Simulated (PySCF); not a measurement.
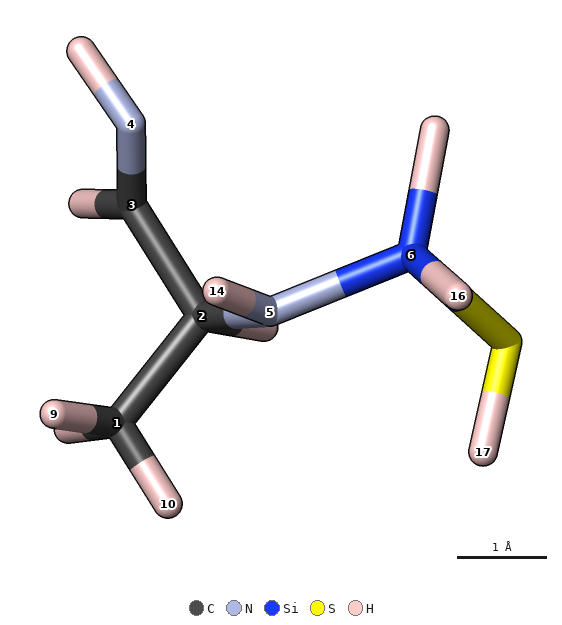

The structure (stick view, seen at a tilt; atoms are numbered from 1 in the order of the input).

## C3H10N2SSi: excited-state calculation

- system: C3H10N2SSi
- method: TDDFT CAM-B3LYP/def2-SVPD, vertical, gas phase, core orbitals frozen in the response (PySCF 2.14.0)

The geometry comes from this level: GFN2-xTB. It belongs to a series of runs on one base structure; here: H on C replaced by CH=NH.

### Input file
```
{"job": {"kind": "uv", "xc": "CAM-B3LYP", "basis": "def2-SVPD", "nstates": 8, "ntriplets": 3}, "charge": 0, "multiplicity": 1}
C     -0.426601    -1.935077     0.199090
C     -0.278303    -0.507420    -0.342540
C     -1.633377     0.031529    -0.703571
N     -2.086513     1.047928    -0.127295
N      0.414273     0.324068     0.614627
Si     1.406175     1.650736     0.166273
S      2.754713     0.866240    -1.324679
H     -0.904531    -2.575680    -0.537616
H     -1.027073    -1.929626     1.106350
H      0.554673    -2.338398     0.433096
H      0.323746    -0.542862    -1.259520
H     -2.155524    -0.549260    -1.476893
H     -3.013037     1.349568    -0.419147
H     -0.169693     0.471835     1.425902
H      0.849741     2.811727    -0.515002
H      2.169743     1.969327     1.364145
H      3.214592    -0.132608    -0.587877
```

The first line tells a small driver script what to run in PySCF; the rest is the geometry in Å.

Hardware: 1 CPU thread, shared host.

Run as:
```bash
OMP_NUM_THREADS=1 python <driver script> task.json out
```

### Log
```
coarse grid: 14832 points
cycle   1  E = -916.9026951177  dE =  7.896e-01  |g| = 5.265e-01  |ddm| = 6.046e+00
cycle   2  E = -916.8917407078  dE =  1.095e-02  |g| = 6.246e-01  |ddm| = 2.381e+00
cycle   3  E = -916.9739057863  dE = -8.217e-02  |g| = 8.111e-02  |ddm| = 1.209e+00
cycle   4  E = -916.9753009593  dE = -1.395e-03  |g| = 3.692e-02  |ddm| = 2.075e-01
cycle   5  E = -916.9756189894  dE = -3.180e-04  |g| = 9.119e-03  |ddm| = 8.360e-02
cycle   6  E = -916.9756377459  dE = -1.876e-05  |g| = 3.633e-03  |ddm| = 1.879e-02
cycle   7  E = -916.9756410206  dE = -3.275e-06  |g| = 6.370e-04  |ddm| = 9.329e-03
final grid: 133000 points
cycle   8  E = -917.0839906558  dE = -2.924e-05  |g| = 3.200e-03  |ddm| = 8.542e-02
cycle   9  E = -917.0839910888  dE = -4.330e-07  |g| = 3.057e-03  |ddm| = 1.306e-02
cycle  10  E = -917.0839932898  dE = -2.201e-06  |g| = 3.612e-04  |ddm| = 5.137e-03
cycle  11  E = -917.0839933117  dE = -2.191e-08  |g| = 2.116e-04  |ddm| = 1.067e-03
cycle  12  E = -917.0839933217  dE = -1.003e-08  |g| = 4.004e-05  |ddm| = 3.925e-04
cycle  13  E = -917.0839933221  dE = -3.852e-10  |g| = 1.607e-05  |ddm| = 1.158e-04
```

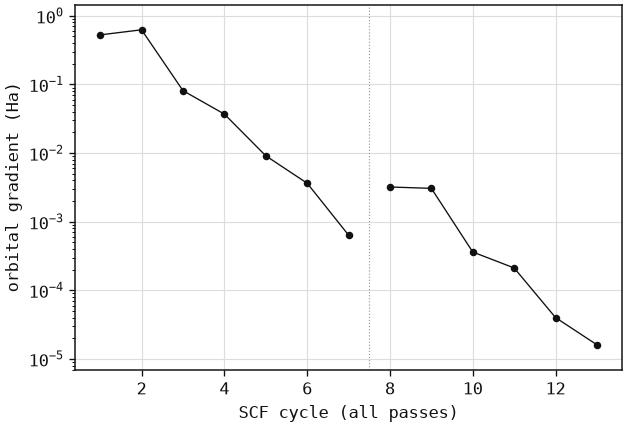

Convergence of the self-consistent field: orbital gradient against the SCF cycle. The dotted line marks the change from a coarse to the final integration grid. The first 7 cycles use a coarse grid, the final grid takes over at cycle 8, and the field converges after 13 cycles in all.

```
converged SCF energy = -917.0839933221

Static polarisability (au): isotropic 97.452, principal 84.940 101.375 106.041

Singlet excitations
state   eV       nm        f      main configurations
  1   5.3620    231.2   0.00196   H-2->L 0.73
  2   6.0555    204.7   0.00297   H->L 0.59, H-1->L 0.18, H-2->L 0.11
  3   6.2001    200.0   0.02675   H-1->L+1 0.34, H->L+1 0.27, H-1->L+3 0.12
  4   6.5441    189.5   0.02871   H->L+2 0.29, H->L+1 0.28, H->L+3 0.11
  5   6.6403    186.7   0.01828   H-1->L+1 0.36, H-1->L+2 0.18, H-1->L+3 0.09
  6   6.7021    185.0   0.00715   H->L+2 0.27, H->L+1 0.18, H-1->L+2 0.11
  7   7.1306    173.9   0.00540   H-1->L 0.52, H->L 0.23
  8   7.2368    171.3   0.02059   H-2->L+2 0.42, H-2->L+1 0.13

Triplet excitations (Tamm-Dancoff, eV): 4.5823 5.3353 5.7882
```

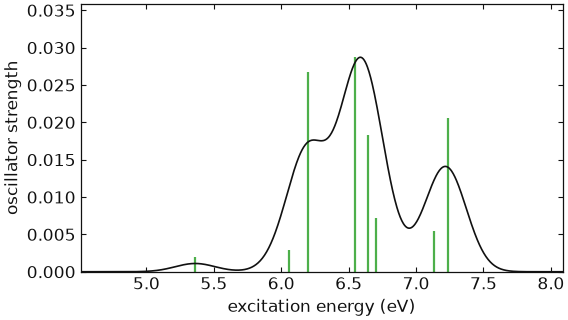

Computed excitations as sticks (degenerate states added up, dark ones marked on the axis), with a Gaussian envelope of 0.35 eV full width at half maximum, scaled to the tallest. Of the 8 states the lowest lies at 5.36 eV (f = 0.002); the strongest line is at 6.54 eV, or 189 nm (f = 0.029).

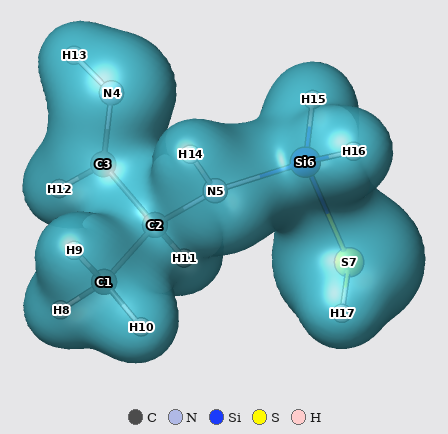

Isosurface of the total electron density at 0.2 e/Å³ (cyan), seen at a tilt. At this value the surface is in one piece. On the grid the lowest density along these lines, outside the cores, is 2.7 e/Å³ (C–N, 1.25 Å), 1.8 e/Å³ (C–C, 1.50 Å), 0.94 e/Å³ (Si–N, 1.72 Å) and 0.61 e/Å³ (Si–S, 2.16 Å).

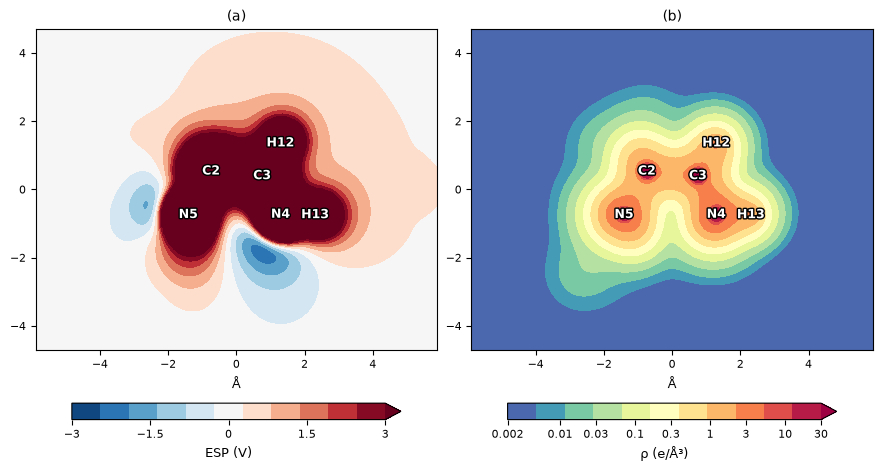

(a) molecular electrostatic potential; (b) total electron density on the plane of atoms C2, C3 and N4. Atoms in the plane: C, N and H. C–N (1.25 Å): ρ is about 2.9 e/Å³ halfway. N–H (1.02 Å): ρ is about 2.8 e/Å³ halfway, with its minimum of 2.3 e/Å³ about 0.8 Å from N. C–N (1.44 Å): ρ is about 2 e/Å³ halfway.

### Key numbers

- outcome: converged
- total energy: −917.083993 hartree
- HOMO: −8.44 eV
- LUMO: 0.77 eV
- dipole moment: 2.87 D
- mean polarisability: 97.45 a.u.
- lowest singlet excitation: 5.36 eV
- wall time: 2 min
- peak memory: 1 GiB

Hardware: one thread of Arm Neoverse N1. The machine was shared with other jobs.
